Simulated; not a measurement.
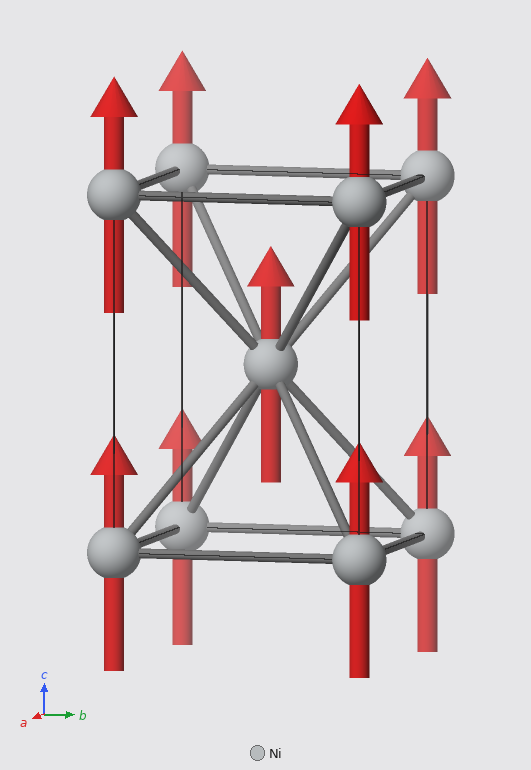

The figure gives a ball-and-stick picture of the atoms, viewed slightly off an axis. One cell (the run's own, in a reduced setting) is framed, with atoms on its boundary repeated. Arrows are the site magnetic moments above 0.25 μB; longer means larger, and red and blue are up and down (without spin-orbit coupling the axis itself is arbitrary).

This is the state reached for Ni. Theory: DFT LDA, scalar-relativistic, plane waves, PAW. Numerical settings: wavefunction cutoff 600 eV, k-points about 0.26 Å⁻¹ apart, Gaussian smearing of 0.05 eV, collinear spins.

**Classify the order and state the moments.**

Ferromagnetic (within this cell). Site moments: 2 Ni +0.6 μB. The net spin moment of the whole cell is 1.2 μB.

Provenance: the standard structure of this element. Earlier steps of the study may have refined or changed the cell and positions. A calculation with the program used it as input.

Run time: the LDA single point behind this (2 atoms in its input) took 55 s of wall time on 4 threads (processor not recorded). The program was a development build.
